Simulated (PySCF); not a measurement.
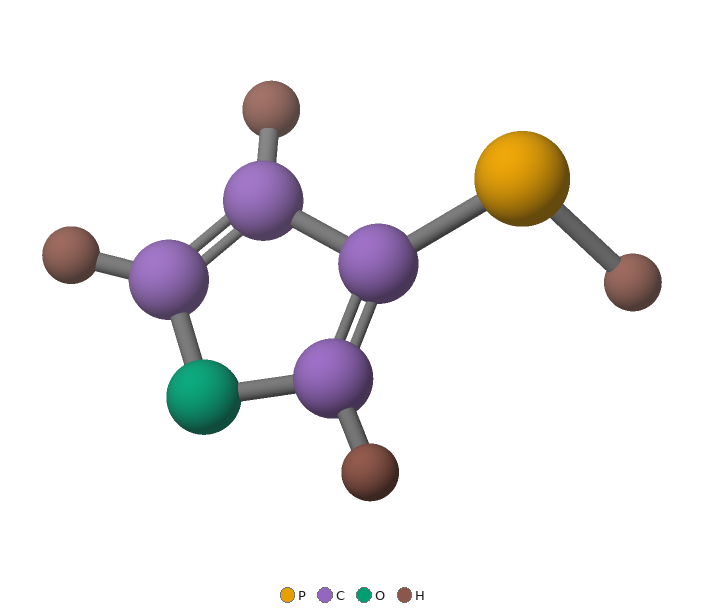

State: charge −1, singlet. Geometry: a distorted geometry made from a computed GFN2-xTB structure, not a minimum. Properties computed with B3LYP/def2-SVPD, gas phase (PySCF 2.14.0).

Estimate the mean static polarisability.

Answer. 95.3 bohr³.

Time and hardware: the TDDFT B3LYP/def2-SVPD run behind this (10 atoms in its input) took 12 s of wall time on one thread of Arm Neoverse V1, with a peak memory of 0.7 GiB. The host was shared, so the time is rough.
